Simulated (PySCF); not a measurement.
```
atom    x (Å)    y (Å)    z (Å)
   C  -3.2776   0.5364  -0.4460
   C  -1.9268   0.5302   0.2522
   O  -1.3472  -0.7435   0.1520
  Si   0.1865  -1.1364  -0.1935
   C   1.3089  -1.1460   1.3409
   C   2.3875  -0.3703   1.3966
  Si   2.8152   0.7609  -0.0602
   P   1.1326   0.4316  -1.5038
   H  -3.1468   0.3084  -1.5005
   H  -3.9257  -0.2168  -0.0055
   H  -3.7425   1.5133  -0.3458
   H  -1.2620   1.2758  -0.2046
   H  -2.0427   0.7739   1.3155
   H   0.0104  -2.4564  -0.7861
   H   1.0470  -1.7891   2.1729
   H   3.0234  -0.3671   2.2735
   H   2.8156   2.1672   0.3611
   H   4.1209   0.4058  -0.6261
   H   1.8138  -0.4687  -2.2936
```

Geometry: GFN2-xTB.

Level of theory: PySCF 2.14.0, PBE0/pcSseg-1, SCF density, gas phase, non-relativistic.

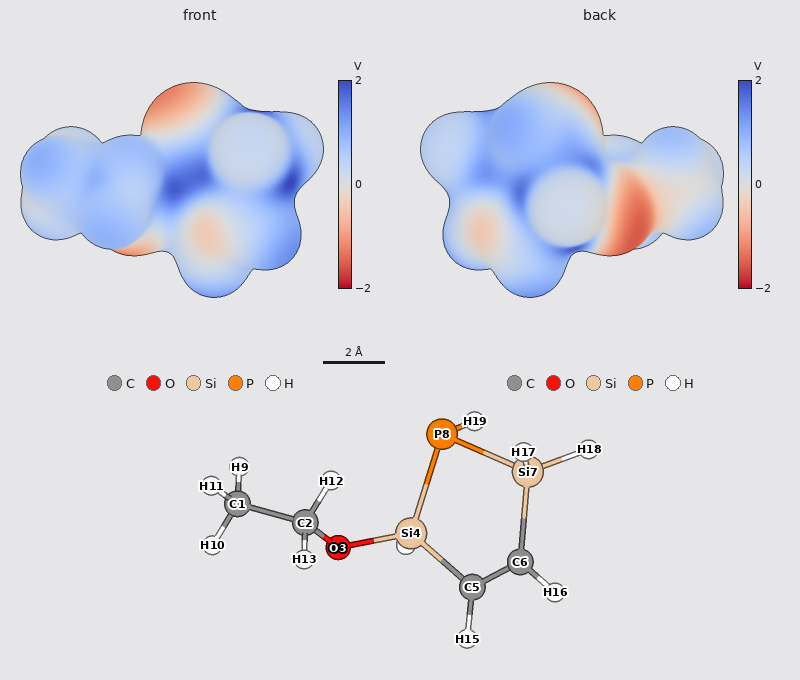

C4H11OPSi2. The electrostatic potential painted on the density surface at 0.004 e/bohr³, seen from the front and from behind; the colour scale runs from red (negative) to blue (positive). The bare structure is drawn below in the same view.

> Which sites attract a positive test charge, and which a negative one?

A positive charge is drawn to the negative regions and a negative charge to the positive ones. The most negative region (about −1.5 V, or −35 kcal/mol for a unit charge) lies over O3, the most positive (about +1.9 V, or +44 kcal/mol for a unit charge) over Si4 and Si7. O3 is a likely acceptor of a hydrogen bond.

> What dipole moment does the calculation give?

Its dipole moment is 1.22 D.

Timing: the PBE0/pcSseg-1 NMR shielding run behind this (19 atoms in its input) took 2.9 min (wall time) on one thread of Intel Xeon at 2.5 GHz, with a peak memory of 1 GiB. The host was shared with other jobs.
